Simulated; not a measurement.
System: W wire along [110], 9 atoms a period.

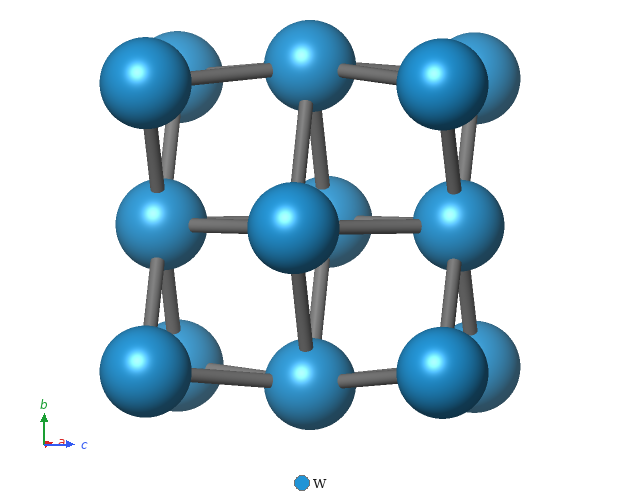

The structure (tungsten blue). Some periodic images of atoms are drawn too.

The cell holds 9 atoms: 9 W. Its edges and angles: a = 9.970 Å, b = 11.283 Å, c = 4.182 Å, α = 90.0°, β = 90.0°, γ = 90.0°. Vacuum lies along a and b. The structure's axis is c.

```xyz
9
Lattice="9.9700 0.0000 0.0000 0.0000 11.2830 0.0000 0.0000 0.0000 4.1819" Properties=species:S:1:pos:R:3
W     3.4841    7.6515    0.0000
W     4.9850    5.6415    0.0000
W     6.4859    7.6515    0.0000
W     3.4237    5.6415    2.0909
W     4.9850    3.4258    2.0909
W     4.9850    7.8572    2.0909
W     6.5463    5.6415    2.0909
W     3.4841    3.6315    0.0000
W     6.4859    3.6315    0.0000
```

Computed with an electronic-structure code: DFT PBE, plane waves, PAW; bands of a perfect wire; PAW set soft_1. Run with cutoff 420 eV, 1×1×20 k-mesh, smearing width 0.05 eV, PAW set soft 1. Spin-orbit coupling is left out.

Question: Predict the electronic bands.

An even count of 126 valence electrons could fill 63 bands, but bands overlap in energy here, so the system is a metal. Of the bands kept, 2 cross the Fermi level on this path.

The electronic bands at the labelled points (eV, zero at the Fermi level):

```csv
point,band 60,band 61,band 62,band 63,band 64,band 65,band 66,band 67
Γ,-0.70,-0.45,-0.34,-0.25,0.05,0.08,0.28,0.50
Z,-0.93,-0.82,-0.42,-0.06,-0.02,0.45,0.45,0.49
```

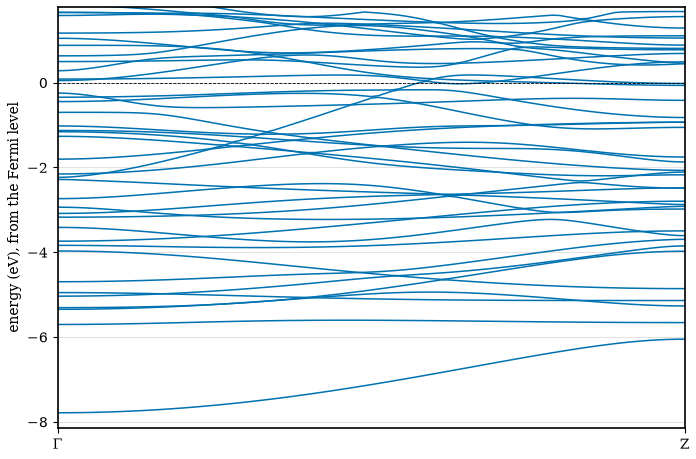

Electronic bands along the path.

Cost of the run (SCF, bands and DOS, PBE, W, 9 atoms, k-mesh 1×1×20, cutoff 420 eV): 23 s of wall time on 4 threads of Intel Xeon Platinum 8488C (Sapphire Rapids), shared host.

[Logs are printed without paths, hosts, clocks, repeated set-up lines and the standing remarks that a program may print on its own settings, such as how far it seeks lower states.]

[Hosts, paths, dates, database ids (printed as entryN), source tags and the programs' standing remarks are cut or masked in the printed files.]
